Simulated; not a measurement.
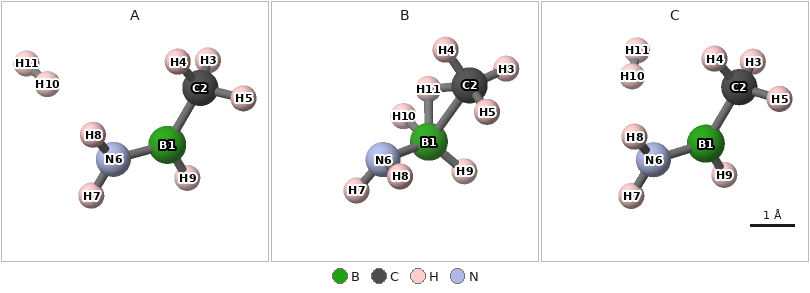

3 geometries from a converged minimum-energy path of CH8BN, made up at the start of CH$_{6}$BN and H$_{2}$, shuffled. A ball-and-stick model, seen at a tilt.

The calculation used an electronic-structure code, RKS B3LYP-D4/6-31G*. Set-up: 5 movable images; climbing image; force threshold 0.03 eV/Å; iteration limit 60; starting path through a guess of the saddle point.

Question: One of them is the converged climbing image. Which?

Answer: B. In order along the path, whose images run from 0 to 6: A (image 0, 0.0 kcal/mol), C (image 1, +0.5 kcal/mol), B (image 3, +49.9 kcal/mol). Breaking: B1–C2 (1.58 → 1.77 at the top → 3.59 Å), H10–H11 (0.74 → 1.06 at the top → 3.20 Å). Forming: B1–H10 (3.27 → 1.30 at the top → 1.20 Å), C2–H11 (4.42 → 1.46 at the top → 1.09 Å).

Limits of the set-up: the start holds two separate molecules, 2.8 Å apart at their closest, whose relative position is a soft coordinate.

Wall times: B3LYP-D4/6-31G* vibrational analysis, 83 s; B3LYP-D4/6-31G* path search (11 atoms), 1.9 min. They ran on one thread of Arm Neoverse V2. The times give a sense of scale, and aren't a controlled comparison. The hosts were shared, so the times are rough. The program was a development build.
